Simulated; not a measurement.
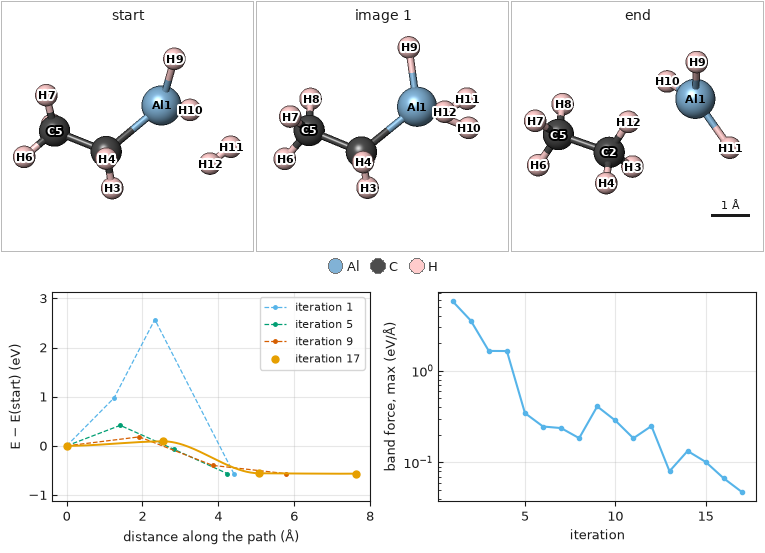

NEB run on C$_{2}$H$_{9}$Al, made up at the start of C$_{2}$H$_{7}$Al and H$_{2}$. Images are numbered from 0 (start) to 3 (end). The plot follows the band through its iterations. The picture is a ball-and-stick view, seen at a tilt.

All numbers below come from an electronic-structure code, RKS PBE0/6-31G*. Run with 2 movable images; no climbing image; force threshold 0.05 eV/Å; iteration limit 60; starting path through a guess of the saddle point.

> How did the profile develop, and is the result final?

The run is converged, with reservations. The band converged in 17 iterations. The largest component of the band force went from 5.8 to 0.048 eV/Å. No image climbed, so unless symmetry puts the highest image on the saddle point, the true maximum along this path can be higher. So few images resolve the path coarsely. The first iteration put the highest image at 2.57 eV. Forward barrier 0.09 eV, backward barrier 0.66 eV, with image 1 at the top; the reaction energy is −0.57 eV.

Limits of the set-up: the start holds two separate molecules, 2.3 Å apart at their closest, whose relative position is a soft coordinate and is computed without a dispersion correction.

Time and hardware: the PBE0/6-31G* path search behind this (12 atoms in its input) needed 1.8 min of wall time on one thread of Arm Neoverse V1, with a peak memory of 0.13 GiB. Command: `dft run input.yaml --threads 1 --pin off --max-ram 2048MiB --backend cpu --events-out ev --progress --plain --runs-dir out`. The host was shared, so the time is rough. The program was a development build.
